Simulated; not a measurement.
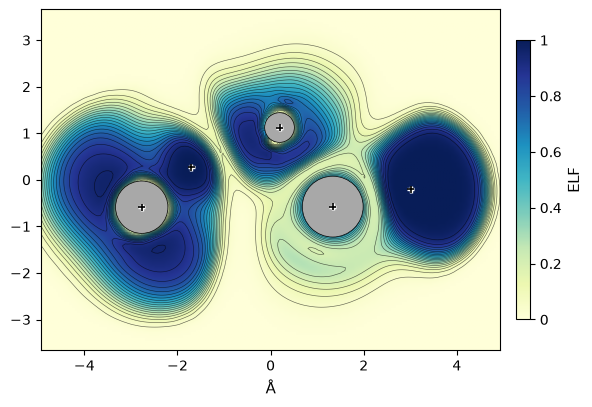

The ELF on a plane through atoms (crosses mark nuclei in the plane; grey discs cover the cores).

Level of theory: RKS PBE0-D4/def2-TZVPP.

Candidates:
A. CH$_{4}$F$_{2}$OSi
B. H$_{5}$NSn···H$_{2}$S
C. CH$_{3}$Ga···H$_{2}$S

Which system is this?

Candidate B: H$_{5}$NSn···H$_{2}$S on the plane of atoms H3, Sn1 and N7, which holds Sn, S, H and N. N7···H6 (2.08 Å): the ELF dips to about 0.15 between them. Sn–N (2.05 Å): the ELF peaks at about 0.85 in the valence shell of N, 0.6 Å from its nucleus, and drops to about 0.15 between the two atoms.

Cost: 3 timed runs behind this (PBE0-D4/def2-TZVPP; inputs of 8 to 10 atoms) took 1.9 to 2.3 s of wall time each, on 4 threads of various Arm Neoverse and Intel Xeon processors. The hosts were shared, and the program was a development build.
